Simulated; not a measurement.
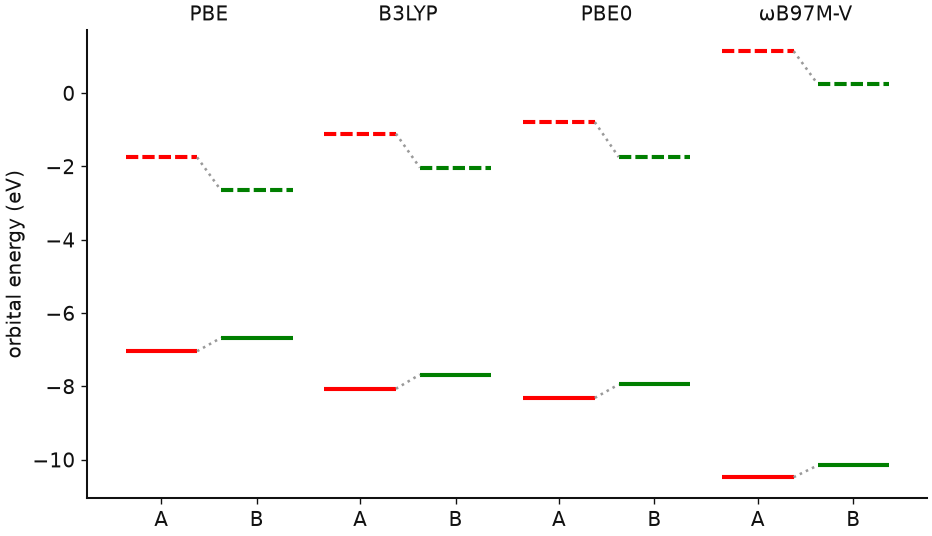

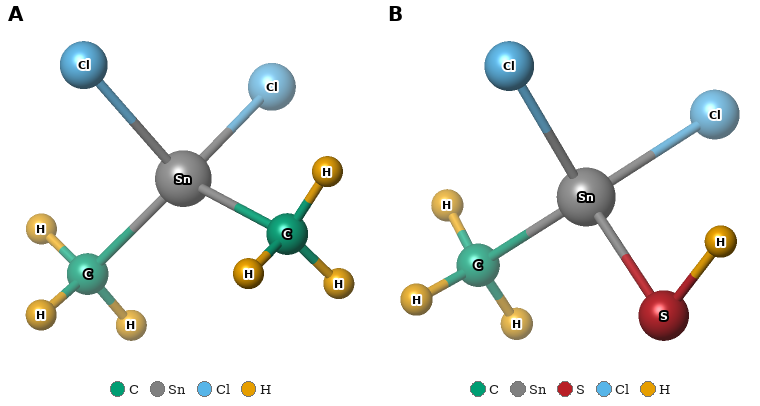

One change: A, C₂H₆Cl₂Sn (SMILES [CH3][Sn]([CH3])([Cl])[Cl]), becomes B, CH₄Cl₂SSn (SMILES [CH3][Sn]([SH])([Cl])[Cl]). CH₃ on Sn is replaced by SH. HOMO (solid) and LUMO (dashed) computed in def2-TZVPP at PBE0-D4/def2-TZVP geometries, both minima by their frequencies, gas phase. Empty levels above zero depend strongly on the basis.

Question: What does the change do to HOMO and LUMO?

Answer: PBE: the HOMO rises by 0.36 eV, the LUMO falls by 0.90 eV, and the separation goes from 5.29 to 4.03 eV. B3LYP: the HOMO rises by 0.39 eV, the LUMO falls by 0.92 eV, and the separation goes from 6.96 to 5.65 eV. PBE0: the HOMO rises by 0.37 eV, the LUMO falls by 0.95 eV, and the separation goes from 7.52 to 6.21 eV. ωB97M-V: the HOMO rises by 0.32 eV, the LUMO falls by 0.89 eV, and the separation goes from 11.62 to 10.41 eV.

Question: Do the functionals agree on the effect?

Answer: They agree on the direction for both levels; the HOMO shift lies between 0.32 and 0.39 eV and the LUMO shift between −0.95 and −0.89 eV, while the separations themselves differ by up to 6.4 eV between functionals.

Note: core potentials past krypton; spin-orbit coupling is left out, and with Sn it can shift these values.
